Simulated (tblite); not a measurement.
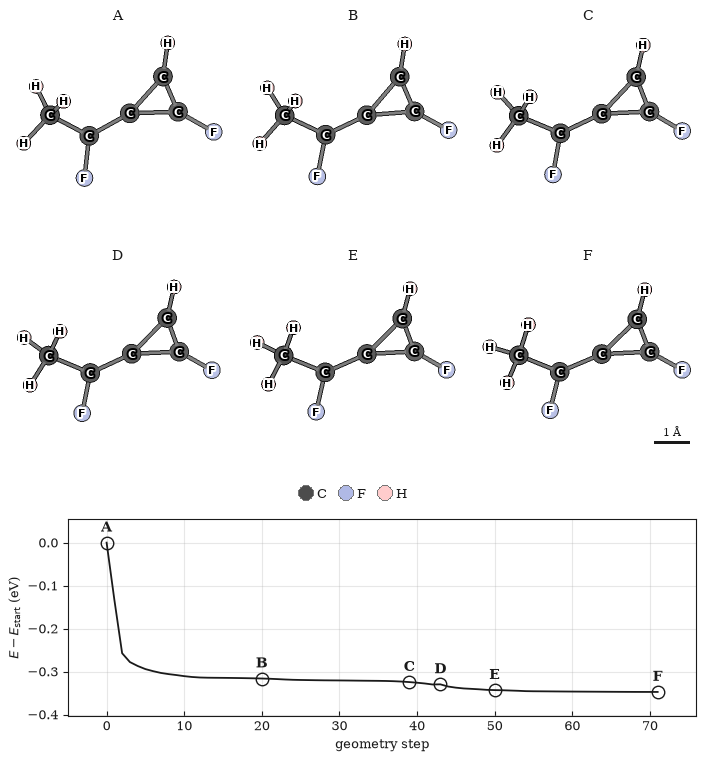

Frames of a relaxation of C₅H₄F₂, marked on the history of the run. The picture is a ball-and-stick view, seen at a tilt.

Computed with GFN2-xTB geometry optimisation, gas phase in tblite 0.8.0. 

**What happens along the run?**

The atom that moves furthest after the best rigid fit is an H atom (0.75 Å). By element the largest moves are H 0.75 Å, F 0.32 Å, C 0.19 Å. Some distances before and after: C–F 1.378 → 1.306 Å, C–C 1.445 → 1.480 Å, C–H 1.118 → 1.089 Å, C–H 1.090 → 1.061 Å. Among the angles between lasting bonds that change: C–C–C 119.4° → 127.7°, C–C–F 121.2° → 113.5°, C–C–C 148.8° → 154.2°. Groups turn about C–C by about 45°. The energy falls by 0.347 eV in 71 geometry steps. The run took 0.49 s on 1 thread of Arm Neoverse N1 (shared host). From step 0 to 20: an H atom moves most (0.13 Å), energy −0.316 eV. From step 20 to 39: an H atom moves most (0.19 Å), energy −0.008 eV. From step 39 to 43: H atoms move most (0.19 Å), energy −0.005 eV. From step 43 to 50: H atoms move most (0.15 Å), energy −0.013 eV. From step 50 to 71: an H atom moves most (0.15 Å), energy −0.004 eV.
